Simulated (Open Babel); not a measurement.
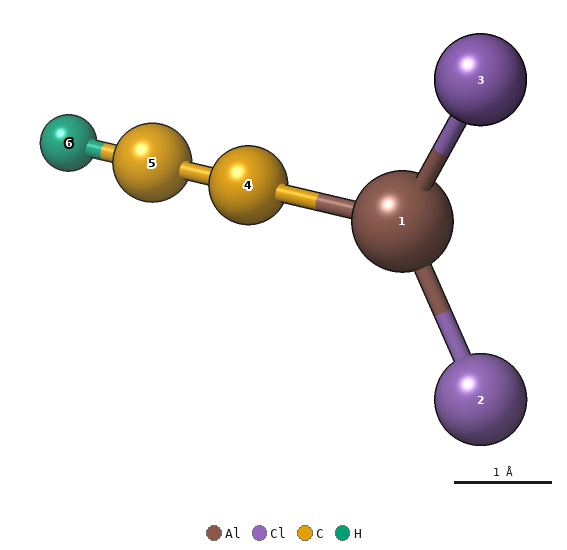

The structure (ball-and-stick view, seen at a tilt; atoms are numbered from 1 in the order of the input). Sticks mark near contacts. Bond lengths as drawn: Al–C 1.94 Å, Al–Cl 2.03 Å, C–C 1.21 Å and C–H 1.05 Å.

C$_{2}$HAlCl$_{2}$: symmetry calculation

- system: C$_{2}$HAlCl$_{2}$ (AlCl2(CCH))
- method: molecular mechanics, charge models and file handling by Open Babel (Open Babel 3.2.1)

The geometry comes from this level: GFN2-xTB.

### Input (geom.xyz)
```
6
molecule
Al     0.607070     1.058280     0.009680
Cl     2.632720     1.030540     0.052430
Cl    -0.444300     2.791600    -0.020450
C     -0.356700    -0.622610    -0.003850
C     -0.957480    -1.671150    -0.013890
H     -1.481300    -2.586660    -0.023920
```

Launched with:
```bash
obsym geom.xyz
```

### Log
```
Point Group: Cs
6
molecule
Al         0.60707        1.05828        0.00968
Cl         2.63272        1.03054        0.05243
Cl        -0.44430        2.79160       -0.02045
C         -0.35670       -0.62261       -0.00385
C         -0.95748       -1.67115       -0.01389
H         -1.48130       -2.58666       -0.02392
```

### Key numbers

| quantity | value |
| --- | --- |
| outcome | converged |
| hardware | 1 thread of Intel Xeon (Sapphire Rapids), 192 GiB of memory available, shared host |
| peak memory | 0.07 GiB |

The Open Babel run behind this (6 atoms in its input) took 0.04 s (wall time) on one thread of Intel Xeon Platinum 8488C (Sapphire Rapids). The machine was shared with other jobs.
